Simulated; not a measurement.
Input

```
crystal:
  periodic: [false, false, false]
  atoms:
    - {symbol: Si, position_ang: [-0.921674, 0.110503, -1.524973]}
    - {symbol: H, position_ang: [0.448640, 2.490204, 2.075211]}
    - {symbol: H, position_ang: [-0.154133, 0.050029, -2.787838]}
    - {symbol: H, position_ang: [-2.227933, -0.581067, -1.580604]}
    - {symbol: Cl, position_ang: [-1.373626, 2.121068, -1.251025]}
    - {symbol: H, position_ang: [0.079617, 2.464094, 1.425936]}
    - {symbol: N, position_ang: [0.009805, -0.588904, -0.290992]}
    - {symbol: C, position_ang: [1.443136, -0.418551, -0.228736]}
    - {symbol: C, position_ang: [-0.580552, -1.032334, 0.950854]}
    - {symbol: H, position_ang: [1.737499, 0.339446, 0.509030]}
    - {symbol: H, position_ang: [1.834643, -0.113033, -1.201169]}
    - {symbol: H, position_ang: [1.927777, -1.362668, 0.047388]}
    - {symbol: H, position_ang: [-0.418491, -0.313896, 1.765151]}
    - {symbol: H, position_ang: [-1.657035, -1.172795, 0.833970]}
    - {symbol: H, position_ang: [-0.147574, -1.991895, 1.257795]}
basis:
  gaussian: {orbitals: def2-TZVPP}
hamiltonian: {xc: pbe0, dispersion: d4}
output: {orbitals: {seedname: orbitals}}
```

Run with:

```sh
dft run in.yaml --threads 8 --pin off --events-out ev --progress --plain --max-ram 19148MiB
```

The product side of a reaction path; geometry: PBE0-D4/def2-TZVP.

These are results of RKS PBE0-D4/def2-TZVPP, not measurements.

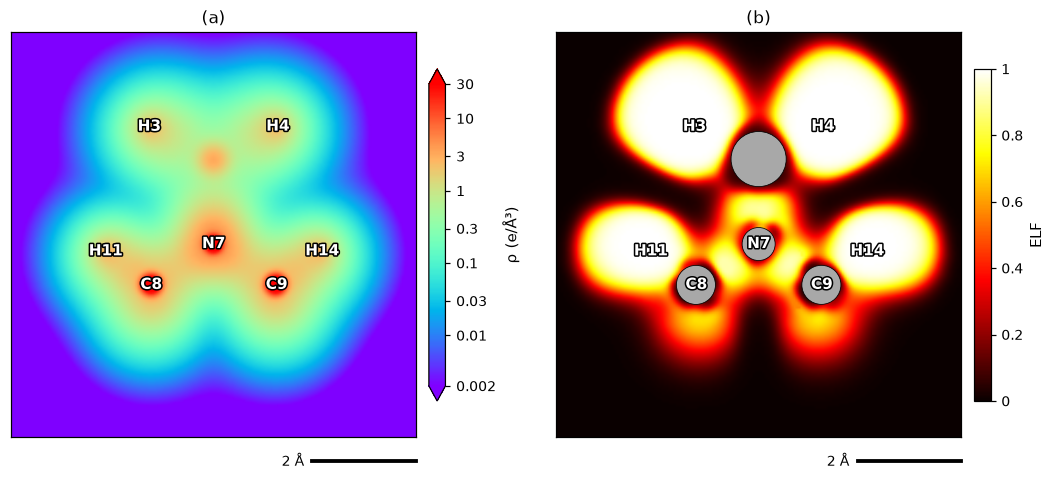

C$_{2}$H$_{8}$ClNSi···H$_{2}$. (a) total electron density; (b) electron localisation function on the plane of atoms C8, N7 and C9. Grey discs cover the atomic cores in the ELF map.

**Describe what can be read from this map.**

- The section cuts through H, N and C sites.
- C–N (1.44 Å): the density is about 1.9 e/Å³ at the midpoint; the ELF peaks at about 0.90 between the atoms: a shared electron pair.
- C–H (1.09 Å): ρ at the midpoint is about 2 e/Å³; the ELF climbs to about 1 towards the hydrogen, as it does in any bond to H (an ordinary covalent bond to hydrogen).

Timing: the PBE0-D4/def2-TZVPP run behind this (15 atoms in its input) took 2.5 s on 8 threads of Arm Neoverse V2. The host was shared, and the program was a development build.
